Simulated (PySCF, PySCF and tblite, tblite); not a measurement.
**C₄H₇NO: a path driven as rotation about a bond, and NMR exchange**

How fast is rotation about a bond in C₄H₇NO (`C=CC(=O)NC`), and when do the exchanging lines merge?

Programs: PySCF 2.14.0 with density-fitted response routines of our own, and tblite 0.8.0. All values are computed, except where a source is named. Atoms count from 0 throughout.

## 1. The starting structure

13 atoms, charge 0, multiplicity 1; geometry from: force field or distance geometry start.

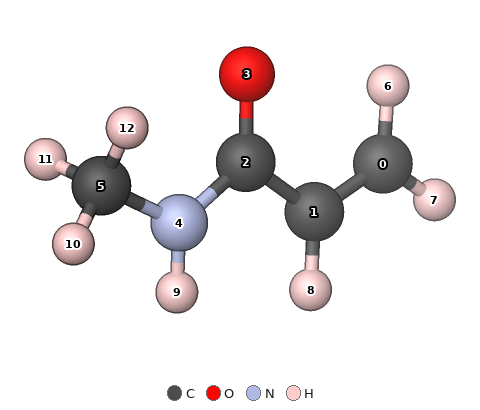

The starting geometry (carbon dark grey, oxygen red, nitrogen light blue, hydrogen pink), atoms numbered.

## 2. GFN2-xTB relaxation, start minimum

What the job is given:

```
{"job": {"xc": "GFN2-xTB", "basis": "xTB", "kind": "relax"}, "charge": 0, "multiplicity": 1}
C      2.593700     0.384100    -0.062700
C      1.445600    -0.261200     0.211000
C      0.141500     0.342300    -0.085500
O      0.017500     1.468700    -0.587900
N     -0.923100    -0.478300     0.231600
C     -2.281000    -0.094000    -0.087700
H      2.573100     1.374600    -0.526500
H      3.557800    -0.045000     0.167900
H      1.481200    -1.246700     0.684100
H     -0.753500    -1.427300     0.526200
H     -2.957900    -0.688700     0.529700
H     -2.466900    -0.300700    -1.140900
H     -2.432400     0.972600     0.122800
```

Command:

```
$ OMP_NUM_THREADS=1 python ens_run.py task.json out
```

The driver reads the study from task.json and runs its stages one after another.

Output:

```text
step      E/eV     max force
  0    -519.37270    1.877
  1    -519.41562    1.643
  2    -519.44016    0.369
  3    -519.44679    0.214
  4    -519.44967    0.165
  5    -519.45072    0.112
  6    -519.45203    0.147
  7    -519.45306    0.077
  8    -519.45342    0.066
  9    -519.45380    0.070
 10    -519.45423    0.096
 11    -519.45473    0.078
 12    -519.45525    0.065
 13    -519.45579    0.057
 14    -519.45634    0.077
 15    -519.45683    0.056
 16    -519.45728    0.058
 17    -519.45773    0.075
 18    -519.45827    0.092
 19    -519.45894    0.103
 20    -519.45976    0.083
 21    -519.46075    0.086
 22    -519.46198    0.123
 23    -519.46340    0.133
 24    -519.46473    0.100
 25    -519.46572    0.079
 26    -519.46654    0.072
 27    -519.46735    0.095
 28    -519.46803    0.092
 29    -519.46864    0.067
 30    -519.46929    0.073
 31    -519.47023    0.065
 32    -519.47091    0.074
 33    -519.47186    0.084
 34    -519.47282    0.092
 35    -519.47394    0.093
 36    -519.47494    0.072
 37    -519.47553    0.052
 38    -519.47578    0.061
 39    -519.47613    0.042
 40    -519.47662    0.053
 41    -519.47724    0.062
 42    -519.47803    0.063
 43    -519.47869    0.065
 44    -519.47925    0.056
 45    -519.47989    0.061
 46    -519.48076    0.073
 47    -519.48153    0.061
 48    -519.48184    0.054
 49    -519.48222    0.039
 50    -519.48237    0.028
 51    -519.48253    0.024
 52    -519.48264    0.028
 53    -519.48273    0.029
 54    -519.48280    0.028
 55    -519.48289    0.026
 56    -519.48301    0.028
 57    -519.48316    0.028
 58    -519.48327    0.020
 59    -519.48335    0.018
 60    -519.48341    0.023
 61    -519.48349    0.026
 62    -519.48360    0.034
 63    -519.48373    0.036
 64    -519.48390    0.034
 65    -519.48411    0.034
 66    -519.48434    0.037
 67    -519.48457    0.035
 68    -519.48480    0.037
 69    -519.48500    0.034
 70    -519.48515    0.027
 71    -519.48527    0.020
 72    -519.48534    0.019
 73    -519.48538    0.019
 74    -519.48541    0.016
 75    -519.48546    0.019
 76    -519.48550    0.016
 77    -519.48553    0.016
 78    -519.48556    0.014
 79    -519.48559    0.017
 80    -519.48565    0.022
 81    -519.48576    0.029
 82    -519.48590    0.035
 83    -519.48604    0.030
 84    -519.48615    0.025
 85    -519.48623    0.021
 86    -519.48630    0.016
 87    -519.48635    0.015
 88    -519.48639    0.015
 89    -519.48642    0.016
 90    -519.48645    0.017
 91    -519.48650    0.016
 92    -519.48655    0.018
 93    -519.48660    0.018
 94    -519.48664    0.014
 95    -519.48667    0.009
 96    -519.48668    0.008
 97    -519.48669    0.008
 98    -519.48669    0.006
 99    -519.48670    0.005
100    -519.48670    0.003
101    -519.48670    0.004
102    -519.48670    0.004
103    -519.48670    0.004
104    -519.48671    0.003
105    -519.48671    0.003
```

Hardware: 1 thread of AMD EPYC 9R45, shared host.

The energy fell by 0.114 eV, and the atoms moved 0.30 Å (root mean square).

## 3. Relaxed scan, rotation

What the job is given:

```
{"job": {"xc": "GFN2-xTB", "basis": "xTB", "coordinate": [["t", [0, 1, 2, 3], 0.25], ["t", [0, 1, 2, 4], 0.25], ["t", [8, 1, 2, 3], 0.25], ["t", [8, 1, 2, 4], 0.25]], "kind": "drive"}, "charge": 0, "multiplicity": 1}
C      2.582172     0.414687     0.027996
C      1.468317    -0.289591     0.154917
C      0.140880     0.334040    -0.082561
O     -0.006995     1.498004    -0.399970
N     -0.902942    -0.516790     0.086997
C     -2.272193    -0.107640    -0.095404
H      2.526307     1.454307    -0.251047
H      3.559602    -0.005559     0.192370
H      1.481849    -1.334774     0.433278
H     -0.731959    -1.473544     0.350704
H     -2.842058    -0.233419     0.827720
H     -2.748191    -0.684903    -0.890987
H     -2.259177     0.945670    -0.371741
```

Output:

```text
point  coordinate     E/eV
  0     14.800     -519.47540
  1     29.800     -519.45218
  2     44.700     -519.41545
  3     59.700     -519.38822
  4     74.900     -519.36434
  5     90.100     -519.36163
  6    105.100     -519.37509
  7    120.300     -519.40698
  8    135.100     -519.43115
  9    150.000     -519.43565
 10    164.900     -519.43690
 11    180.000     -519.42762
```

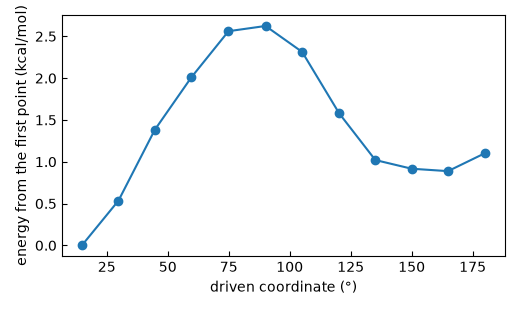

Energy along the scan.

## 4. Nudged elastic band, leg 1

The job, as its differences from that of step 3:

```diff
@@ -1,2 +1,2 @@
-{"job": {"xc": "GFN2-xTB", "basis": "xTB", "coordinate": [["t", [0, 1, 2, 3], 0.25], ["t", [0, 1, 2, 4], 0.25], ["t", [8, 1, 2, 3], 0.25], ["t", [8, 1, 2, 4], 0.25]], "kind": "drive"}, "charge": 0, "multiplicity": 1}
+{"job": {"xc": "GFN2-xTB", "basis": "xTB", "kind": "neb"}, "charge": 0, "multiplicity": 1}
 C      2.582172     0.414687     0.027996
```

Output:

```text
image   E - E0 / eV
  0       0.0000
  1       0.0327
  2       0.0956
  3       0.1239
  4       0.0768
  5       0.0493
  6       0.0411
```

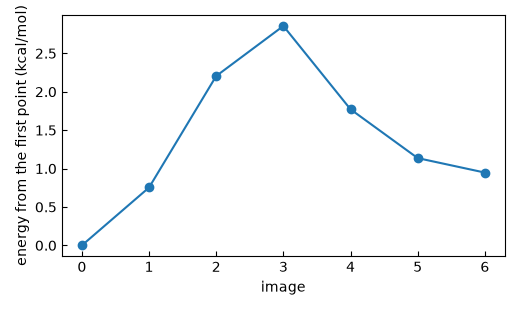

Energy along the band.

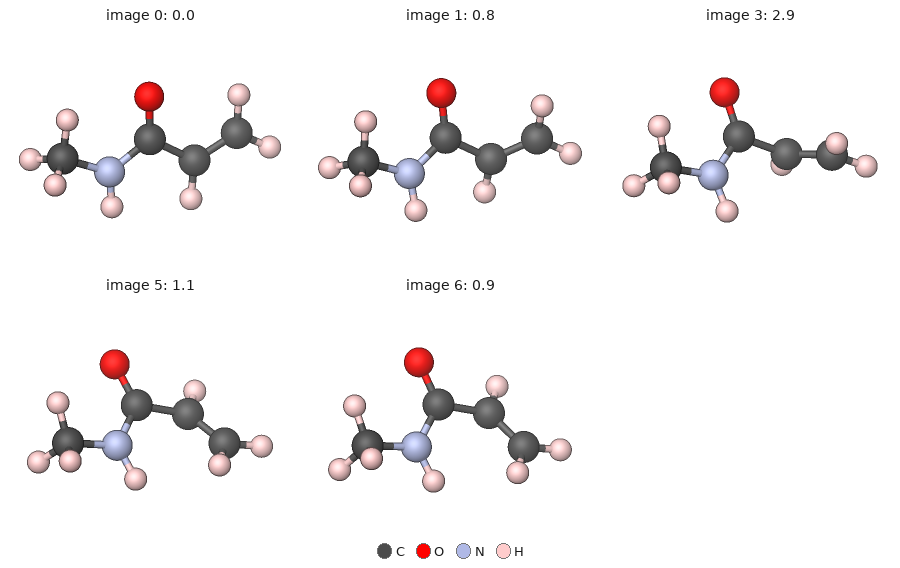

Images along the band, with energies in kcal/mol.

## 5. Saddle search, leg 1

What the job is given:

```
{"job": {"xc": "GFN2-xTB", "basis": "xTB", "kind": "saddle"}, "charge": 0, "multiplicity": 1}
C      2.351920     0.302427     0.478632
C      1.526542    -0.285065    -0.366476
C      0.138539     0.213130    -0.633695
O     -0.123782     1.033011    -1.486649
N     -0.791724    -0.354593     0.169897
C     -2.195174    -0.031236     0.088031
H      2.054977     1.170431     1.044028
H      3.358789    -0.048705     0.633788
H      1.828000    -1.142812    -0.953007
H     -0.501997    -1.037985     0.851126
H     -2.575262     0.279172     1.062437
H     -2.774132    -0.886711    -0.267249
H     -2.296698     0.788938    -0.620862
```

Output:

```text
step      E/eV     max force
  0    -519.36285   0.0120
  1    -519.36285   0.1527
  2    -519.36297   0.0327
  3    -519.36296   0.0075
  4    -519.36304   0.0149
  5    -519.36311   0.0214
  6    -519.36320   0.0157
  7    -519.36330   0.0170
  8    -519.36331   0.0014
lowest wavenumbers (cm-1): -92.7 128.5 132.6 220.7 275.9 318.3
```

Point group C1; 1 imaginary mode, 93i cm⁻¹, carried by C0, H6, H8, O3. Steps downhill from it reached both ends.

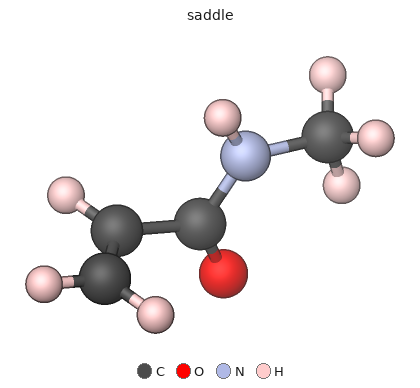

The saddle point.

## 6. Shieldings, start: PBE0/pcSseg-1

What the job is given:

```
{"job": {"kind": "nmr", "xc": "PBE0", "basis": "pcSseg-1", "pop": false}, "charge": 0, "multiplicity": 1}
C      2.582172     0.414687     0.027996
C      1.468317    -0.289591     0.154917
C      0.140880     0.334040    -0.082561
O     -0.006995     1.498004    -0.399970
N     -0.902942    -0.516790     0.086997
C     -2.272193    -0.107640    -0.095404
H      2.526307     1.454307    -0.251047
H      3.559602    -0.005559     0.192370
H      1.481849    -1.334774     0.433278
H     -0.731959    -1.473544     0.350704
H     -2.842058    -0.233419     0.827720
H     -2.748191    -0.684903    -0.890987
H     -2.259177     0.945670    -0.371741
```

Output:

```text
coarse grid: 10832 points
cycle   1  E = -286.0541631619  dE =  9.109e-01  |g| = 8.397e-01  |ddm| = 3.159e+00
cycle   2  E = -285.5065918563  dE =  5.476e-01  |g| = 1.842e+00  |ddm| = 2.756e+00
cycle   3  E = -286.1906999470  dE = -6.841e-01  |g| = 1.831e-01  |ddm| = 2.180e+00
cycle   4  E = -286.1973236274  dE = -6.624e-03  |g| = 7.990e-02  |ddm| = 1.875e-01
cycle   5  E = -286.1985708998  dE = -1.247e-03  |g| = 2.244e-02  |ddm| = 5.689e-02
cycle   6  E = -286.1986780447  dE = -1.071e-04  |g| = 5.461e-03  |ddm| = 1.844e-02
cycle   7  E = -286.1986843061  dE = -6.261e-06  |g| = 1.195e-03  |ddm| = 4.316e-03
final grid: 104640 points
cycle   8  E = -286.2428284983  dE = -1.496e-05  |g| = 1.201e-02  |ddm| = 2.510e-02
cycle   9  E = -286.2427552219  dE =  7.328e-05  |g| = 2.300e-02  |ddm| = 2.643e-02
cycle  10  E = -286.2428565983  dE = -1.014e-04  |g| = 2.396e-03  |ddm| = 1.897e-02
cycle  11  E = -286.2428578557  dE = -1.257e-06  |g| = 2.915e-04  |ddm| = 1.863e-03
cycle  12  E = -286.2428578700  dE = -1.431e-08  |g| = 1.693e-04  |ddm| = 3.769e-04
cycle  13  E = -286.2428578773  dE = -7.322e-09  |g| = 2.674e-05  |ddm| = 1.510e-04
cycle  14  E = -286.2428578774  dE = -1.442e-10  |g| = 1.027e-05  |ddm| = 2.830e-05
converged SCF energy = -286.2428578774

GIAO shielding tensors (ppm)
atom      isotropic    diamagn.    paramagn.     s11        s22        s33       span
  0 C       49.832     252.345    -202.513    -73.007     46.117    176.386    249.393
  1 C       49.942     258.412    -208.471    -63.145     72.654    140.316    203.461
  2 C       21.804     247.033    -225.229    -67.371     37.684     95.100    162.471
  3 O      -27.821     402.654    -430.475   -317.847   -162.917    397.301    715.148
  4 N      143.989     329.254    -185.266     57.648    158.927    215.391    157.743
  5 C      160.541     243.976     -83.435    132.444    162.520    186.661     54.217
  6 H       24.796      30.614      -5.818     21.690     23.821     28.876      7.186
  7 H       25.706      28.225      -2.519     22.963     25.503     28.652      5.689
  8 H       25.854      32.901      -7.047     23.301     24.319     29.943      6.642
  9 H       27.259      35.910      -8.651     20.572     29.551     31.653     11.081
 10 H       29.174      28.105       1.069     23.818     27.389     36.316     12.498
 11 H       29.173      28.102       1.071     23.814     27.384     36.321     12.507
 12 H       27.115      29.098      -1.983     22.620     27.737     30.988      8.369
```

Run time: 7.3 s. Hardware: 1 thread of AMD EPYC 9R45, shared host; peak memory 0.65 GiB.

In short: HOMO -7.34 eV, LUMO -0.91 eV; dipole 3.60 D.

## 7. Shieldings, saddle of leg 1: PBE0/pcSseg-1

What the job is given:

```
{"job": {"kind": "nmr", "xc": "PBE0", "basis": "pcSseg-1", "pop": false}, "charge": 0, "multiplicity": 1}
C      2.374044     0.309805     0.469469
C      1.522469    -0.278630    -0.348560
C      0.138449     0.237133    -0.602652
O     -0.113648     1.104554    -1.410241
N     -0.803229    -0.379562     0.150447
C     -2.204050    -0.043552     0.074397
H      2.102982     1.192568     1.024886
H      3.376496    -0.058269     0.613738
H      1.797248    -1.154724    -0.921186
H     -0.520350    -1.082211     0.814862
H     -2.566983     0.332924     1.032869
H     -2.795886    -0.913560    -0.216721
H     -2.307543     0.733525    -0.681308
```

Output:

```text
coarse grid: 10832 points
cycle   1  E = -286.0485847991  dE =  9.063e-01  |g| = 8.326e-01  |ddm| = 3.137e+00
cycle   2  E = -285.5166228789  dE =  5.320e-01  |g| = 1.825e+00  |ddm| = 2.337e+00
cycle   3  E = -286.1810393565  dE = -6.644e-01  |g| = 1.940e-01  |ddm| = 1.818e+00
cycle   4  E = -286.1886877156  dE = -7.648e-03  |g| = 7.838e-02  |ddm| = 1.920e-01
cycle   5  E = -286.1898524908  dE = -1.165e-03  |g| = 2.433e-02  |ddm| = 5.553e-02
cycle   6  E = -286.1899790346  dE = -1.265e-04  |g| = 5.685e-03  |ddm| = 1.993e-02
cycle   7  E = -286.1899854076  dE = -6.373e-06  |g| = 2.147e-03  |ddm| = 5.074e-03
final grid: 104640 points
cycle   8  E = -286.2344346117  dE = -5.381e-06  |g| = 1.326e-02  |ddm| = 2.104e-02
cycle   9  E = -286.2343338523  dE =  1.008e-04  |g| = 2.644e-02  |ddm| = 2.768e-02
cycle  10  E = -286.2344693352  dE = -1.355e-04  |g| = 2.132e-03  |ddm| = 1.966e-02
cycle  11  E = -286.2344703352  dE = -1.000e-06  |g| = 1.909e-04  |ddm| = 1.594e-03
cycle  12  E = -286.2344703401  dE = -4.860e-09  |g| = 1.326e-04  |ddm| = 2.314e-04
cycle  13  E = -286.2344703443  dE = -4.221e-09  |g| = 3.027e-05  |ddm| = 1.086e-04
cycle  14  E = -286.2344703445  dE = -2.068e-10  |g| = 9.050e-06  |ddm| = 3.317e-05
converged SCF energy = -286.2344703445

GIAO shielding tensors (ppm)
atom      isotropic    diamagn.    paramagn.     s11        s22        s33       span
  0 C       60.384     252.936    -192.552    -55.939     66.743    170.349    226.288
  1 C       41.839     259.352    -217.513    -78.865     53.544    150.837    229.703
  2 C       16.975     247.240    -230.265    -73.793     31.035     93.682    167.474
  3 O      -77.987     401.570    -479.557   -404.849   -186.013    356.900    761.748
  4 N      143.927     329.818    -185.891     51.678    162.295    217.809    166.131
  5 C      161.040     244.058     -83.018    131.242    164.758    187.121     55.879
  6 H       26.091      31.107      -5.016     22.267     25.814     30.192      7.924
  7 H       26.110      28.403      -2.293     23.386     25.927     29.018      5.632
  8 H       24.995      30.687      -5.692     22.798     25.068     27.119      4.321
  9 H       27.266      36.102      -8.835     20.729     29.792     31.277     10.549
 10 H       29.255      28.659       0.597     23.828     27.637     36.301     12.473
 11 H       29.292      28.045       1.247     23.760     27.613     36.503     12.744
 12 H       27.288      29.211      -1.923     23.331     27.486     31.048      7.717
```

Run time: 7.1 s. Hardware: 1 thread of AMD EPYC 9R45, shared host; peak memory 0.67 GiB.

Key values: HOMO -7.23 eV, LUMO -0.09 eV; dipole 3.85 D.

## 8. Shieldings, end: PBE0/pcSseg-1

What the job is given:

```
{"job": {"kind": "nmr", "xc": "PBE0", "basis": "pcSseg-1", "pop": false}, "charge": 0, "multiplicity": 1}
C      2.177958     0.033362     0.615347
C      1.571000    -0.115504    -0.550932
C      0.125806     0.132755    -0.808332
O     -0.271697     0.568744    -1.871219
N     -0.701207    -0.162501     0.222577
C     -2.127991     0.024514     0.148802
H      1.655245     0.331733     1.510439
H      3.240034    -0.114045     0.721197
H      2.132784    -0.358031    -1.442126
H     -0.319920    -0.558971     1.065528
H     -2.466737     0.728652     0.911767
H     -2.652511    -0.924322     0.279194
H     -2.350795     0.427761    -0.837974
```

Output:

```text
coarse grid: 10832 points
cycle   1  E = -286.0547607678  dE =  9.095e-01  |g| = 8.283e-01  |ddm| = 3.159e+00
cycle   2  E = -285.5145686230  dE =  5.402e-01  |g| = 1.820e+00  |ddm| = 2.503e+00
cycle   3  E = -286.1855116576  dE = -6.709e-01  |g| = 1.995e-01  |ddm| = 1.984e+00
cycle   4  E = -286.1935885052  dE = -8.077e-03  |g| = 8.316e-02  |ddm| = 2.068e-01
cycle   5  E = -286.1949011153  dE = -1.313e-03  |g| = 2.772e-02  |ddm| = 6.377e-02
cycle   6  E = -286.1950725219  dE = -1.714e-04  |g| = 6.341e-03  |ddm| = 2.405e-02
cycle   7  E = -286.1950809093  dE = -8.387e-06  |g| = 2.580e-03  |ddm| = 6.080e-03
final grid: 104640 points
cycle   8  E = -286.2395048388  dE = -6.497e-06  |g| = 1.419e-02  |ddm| = 2.442e-02
cycle   9  E = -286.2393875346  dE =  1.173e-04  |g| = 2.848e-02  |ddm| = 3.025e-02
cycle  10  E = -286.2395443235  dE = -1.568e-04  |g| = 2.249e-03  |ddm| = 2.180e-02
cycle  11  E = -286.2395454230  dE = -1.100e-06  |g| = 2.848e-04  |ddm| = 1.805e-03
cycle  12  E = -286.2395454364  dE = -1.336e-08  |g| = 1.697e-04  |ddm| = 3.036e-04
cycle  13  E = -286.2395454436  dE = -7.152e-09  |g| = 3.431e-05  |ddm| = 1.514e-04
cycle  14  E = -286.2395454438  dE = -2.660e-10  |g| = 1.257e-05  |ddm| = 3.892e-05
converged SCF energy = -286.2395454438

GIAO shielding tensors (ppm)
atom      isotropic    diamagn.    paramagn.     s11        s22        s33       span
  0 C       61.274     256.512    -195.238    -54.887     68.964    169.745    224.632
  1 C       40.932     256.048    -215.116    -71.549     53.331    141.015    212.564
  2 C       19.733     246.957    -227.223    -69.747     33.078     95.869    165.616
  3 O      -69.825     401.378    -471.202   -391.710   -187.049    369.285    760.995
  4 N      152.343     329.933    -177.591     61.098    173.614    222.316    161.219
  5 C      160.808     244.126     -83.318    131.873    163.303    187.248     55.375
  6 H       26.009      33.091      -7.082     22.789     25.334     29.904      7.114
  7 H       25.971      28.469      -2.498     23.952     25.250     28.711      4.759
  8 H       25.273      29.947      -4.674     23.419     24.183     28.217      4.798
  9 H       26.687      36.933     -10.245     19.568     29.757     30.738     11.170
 10 H       29.209      28.639       0.570     23.643     27.551     36.434     12.791
 11 H       29.181      28.328       0.852     23.826     27.352     36.365     12.539
 12 H       27.234      29.163      -1.929     23.004     27.515     31.184      8.180
```

Run time: 7.2 s. Hardware: 1 thread of AMD EPYC 9R45, shared host; peak memory 0.67 GiB.

In short: HOMO -7.34 eV, LUMO -0.90 eV; dipole 3.92 D.

## 9. Barriers, rates and exchange

What the job is given:

```
{"job": {"smiles": "C=CC(=O)NC", "charge": 0, "mult": 1, "motion": "rotation", "what": "diene or enone", "atoms": [1, 2], "drives": [{"terms": [["t", [0, 1, 2, 3], 0.25], ["t", [0, 1, 2, 4], 0.25], ["t", [8, 1, 2, 3], 0.25], ["t", [8, 1, 2, 4], 0.25]], "by": 180, "n": 12}], "study": "path", "level": {"kind": "nmr", "xc": "PBE0", "basis": "pcSseg-1"}, "fields": [90, 100, 500], "first": 1, "seed": 371, "kind": "path"}, "charge": 0, "multiplicity": 1}
C      2.582172     0.414687     0.027996
C      1.468317    -0.289591     0.154917
C      0.140880     0.334040    -0.082561
O     -0.006995     1.498004    -0.399970
N     -0.902942    -0.516790     0.086997
C     -2.272193    -0.107640    -0.095404
H      2.526307     1.454307    -0.251047
H      3.559602    -0.005559     0.192370
H      1.481849    -1.334774     0.433278
H     -0.731959    -1.473544     0.350704
H     -2.842058    -0.233419     0.827720
H     -2.748191    -0.684903    -0.890987
H     -2.259177     0.945670    -0.371741
```

Output:

```text
stationary points (kcal/mol above the start)
  n  kind          group   xTB      DFT    lowest mode
  0  minimum      Cs       0.00     0.00      69.4
  1  saddle       C1       2.85     5.22     -92.7
  2  minimum      C1       0.95     1.96      90.6

GFN2-xTB energies: T/K, barrier G, reaction G (kcal/mol), k forward, k back (1/s)
 150.00     2.75     0.99   6.21e+08   8.49e+09
 200.00     2.81     0.97   7.01e+09   4.03e+10
 250.00     2.89     0.95   3.08e+10   1.05e+11
 298.15     2.98     0.94   8.13e+10   1.97e+11
 350.00     3.08     0.92   1.73e+11   3.23e+11
 400.00     3.19     0.89   3.01e+11   4.64e+11
 500.00     3.43     0.85   6.62e+11    7.8e+11

PBE0/pcSseg-1 + D3(BJ) energies: T/K, barrier G, reaction G (kcal/mol), k forward, k back (1/s)
 150.00     5.12     2.00   2.15e+05   8.84e+07
 200.00     5.19     1.98   1.78e+07   1.31e+09
 250.00     5.27     1.97   2.59e+08   6.78e+09
 298.15     5.35     1.95   1.48e+09   1.98e+10
 350.00     5.46     1.93   5.71e+09   4.57e+10
 400.00     5.56     1.91   1.52e+10   8.38e+10
 500.00     5.80     1.87   6.07e+10   1.98e+11
```

Barriers by level (kcal/mol; entropies in cal/(mol K)). Zero-point and thermal terms come from xTB in every row. ΔG‡ leaves symmetry out; the rate counts equivalent paths (a factor of 2); effective ΔG‡, where given, is the barrier that would give that rate by Eyring's equation alone:

```
                 level   ΔE‡  with zero-point   ΔH‡   ΔS‡  ΔG‡ (298 K)  ΔE of reaction  k at 298 K (1/s)  effective ΔG‡
              GFN2-xTB  2.85             2.63  2.22  -2.6         2.98            0.95           8.1e+10           2.57
PBE0/pcSseg-1 + D3(BJ)  5.22             5.01  4.59  -2.6         5.35            1.96           1.5e+09           4.94
```

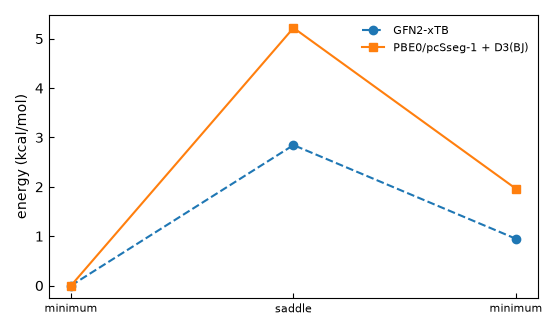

The xTB stationary points, at both levels.

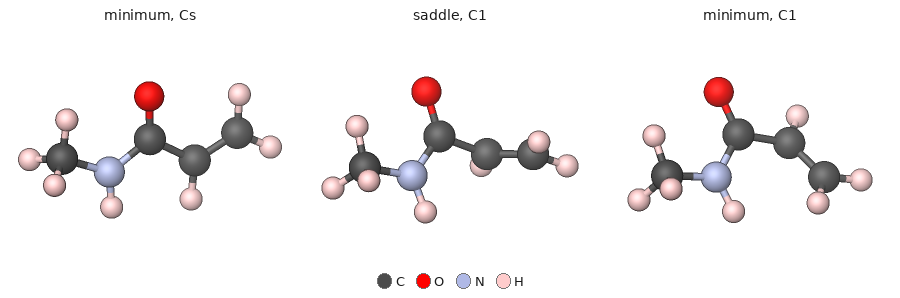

The stationary points in order.

Sites that the driver pairs across this motion, and where their lines would merge (no couplings; faster rotations, inversion at nitrogen or exchange between molecules can average them sooner):

| nucleus | sites: shielding (ppm) | proton frequency (MHz) | spread (Hz) | coalescence (K) | lines at 298 K |
| --- | --- | --- | --- | --- | --- |
| 17O | O3: -27.8; O3 (end): -69.8 | 500 | 2848 | not given | – |
| 13C | C0: 49.8; C0 (end): 61.3 | 500 | 1439 | not given | – |
| 13C | C1: 49.9; C1 (end): 40.9 | 500 | 1133 | not given | – |
| 1H | H6: 24.80; H6 (end): 26.01 | 500 | 607 | not given | – |
| 15N | N4: 144.0; N4 (end): 152.3 | 500 | 424 | not given | – |
| 1H | H8: 25.85; H8 (end): 25.27 | 500 | 290 | not given | – |
| 1H | H9: 27.26; H9 (end): 26.69 | 500 | 286 | not given | – |
| 13C | C2: 21.8; C2 (end): 19.7 | 500 | 260 | not given | – |

A dash: the driver gave no coalescence for this row (it judged the minor form too scarce).

Rows that set an atom against itself at the end compare its shielding in the two forms.

Lines of quadrupolar nuclei are broad, so their coalescence could hardly be seen.

## 10. What came out

| quantity | value |
| --- | --- |
| barrier (PBE0/pcSseg-1 + D3(BJ)) | ΔE‡ 5.2, ΔG‡(298 K) 5.3 kcal/mol |
| barrier (GFN2-xTB) | ΔE‡ 2.9 kcal/mol |
| rate at 298 K | 1.5e+09 s⁻¹ |
| end of the path | 2.0 kcal/mol from the start |

What this shows: DFT puts the top 5.2 kcal/mol above the start (xTB: 2.9); the rate from the DFT barrier is 1.5e+09 s⁻¹ at 298 K. An error of 1.4 kcal/mol changes that rate tenfold.
